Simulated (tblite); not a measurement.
**Frequency calculation of C$_{3}$H$_{14}$B$_{2}$Si$_{3}$**

The run: frequency calculation of C$_{3}$H$_{14}$B$_{2}$Si$_{3}$. Method and program: GFN2-xTB harmonic vibrations, gas phase (tblite 0.8.0).

It belongs to a series of runs on one base structure; here: H on B replaced by vinyl.

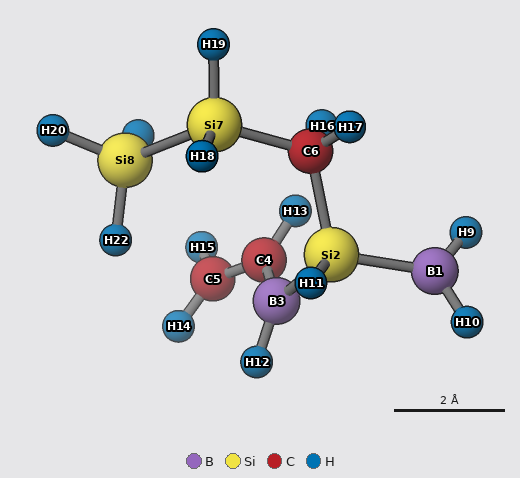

Fig. 1: The input geometry (ball-and-stick view, seen at a tilt; atoms are numbered from 1 in the order of the input).

Input file:
```
{"job": {"kind": "ir", "xc": "GFN2-xTB", "basis": "xTB"}, "charge": 0, "multiplicity": 1}
B     -1.911921     2.715918    -0.554128
Si    -0.348447     1.550467    -0.747227
B     -1.093444    -0.208780    -1.215354
C     -1.627811    -1.154881    -0.122307
C     -1.819538    -2.464258    -0.304297
C      0.672361     1.490865     0.892577
Si     2.299162     0.508813     0.855294
Si     1.984193    -1.742912     0.470426
H     -2.525885     2.751521     0.442527
H     -2.329016     3.345413    -1.447718
H      0.644157     2.053214    -1.736803
H     -1.228780    -0.534341    -2.334996
H     -1.804831    -0.777210     0.881580
H     -1.652365    -2.925533    -1.264962
H     -2.121291    -3.131150     0.489748
H      0.032820     1.086661     1.679024
H      0.896866     2.514933     1.193460
H      3.172853     1.118470    -0.159616
H      2.992480     0.741572     2.138932
H      3.228030    -2.504536     0.632077
H      1.027489    -2.376072     1.385235
H      1.502507    -2.038789    -0.883429
```

The first line tells a small driver script what to run in tblite; the rest is the geometry in Å.

Run on 1 CPU thread, shared host.

Command:
```bash
OMP_NUM_THREADS=1 python <driver script> task.json out
```

The program's output:
```
mode    cm-1     km/mol
  1      15.4      0.02
  2      47.8      1.04
  3      52.1      0.38
  4      70.4      0.40
  5      89.6      0.26
  6     100.8      3.43
  7     109.5      0.51
  8     127.7      0.23
  9     135.7      1.94
 10     164.7      0.50
 11     213.4      0.41
 12     247.7      2.83
 13     324.8      3.54
 14     365.1     49.66
 15     428.4     42.34
 16     455.6      3.40
 17     464.4      0.44
 18     467.0      0.70
 19     541.3     29.05
 20     547.8      8.70
 21     592.5     55.10
 22     604.7     33.36
 23     640.0     47.33
 24     664.3     29.53
 25     680.1     58.78
 26     684.8    334.86
 27     701.4     60.87
 28     739.0    161.82
 29     752.2    198.78
 30     789.1    202.95
 31     799.8    211.03
 32     824.2    217.10
 33     829.7     65.92
 34     833.9    148.21
 35     914.7      8.85
 36     924.0      9.30
 37    1021.2      9.24
 38    1031.1     13.56
 39    1060.3     65.94
 40    1084.5     13.57
 41    1125.9     37.42
 42    1182.0     74.37
 43    1310.6      0.97
 44    1411.6      5.43
 45    1463.6      0.29
 46    1622.1     33.93
 47    2050.3    314.49
 48    2126.6    339.32
 49    2177.9    169.32
 50    2213.2    536.99
 51    2214.6    513.44
 52    2222.4    104.88
 53    2611.7    110.18
 54    2632.7    102.51
 55    2663.2    131.19
 56    2955.6     43.25
 57    2969.1     14.53
 58    3001.0     41.01
 59    3072.4     28.68
 60    3101.2     34.98
```

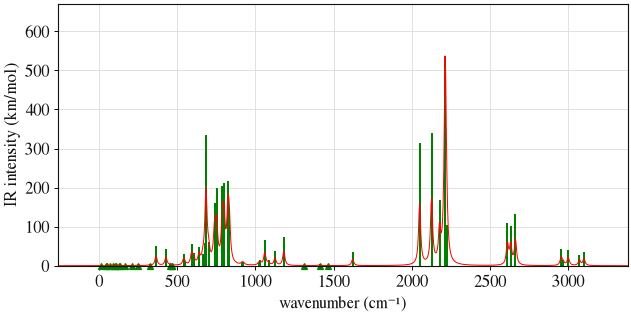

Fig. 2: Harmonic infrared spectrum, unscaled: sticks (degenerate modes added up, dark ones marked on the axis) with a Lorentzian envelope of 16 cm⁻¹ full width, scaled to the tallest stick. 60 modes from 15 to 3101 cm⁻¹, none imaginary. The strongest line is at 2213 cm⁻¹ (537 km/mol).

Key numbers:

- outcome: converged
- total energy: −574.0491 eV
- zero-point energy: 93.3050 kcal/mol
- wall time: 2.4 s
- peak memory: 0.18 GiB

Hardware: one thread of Arm Neoverse N1. The machine was shared with other jobs.
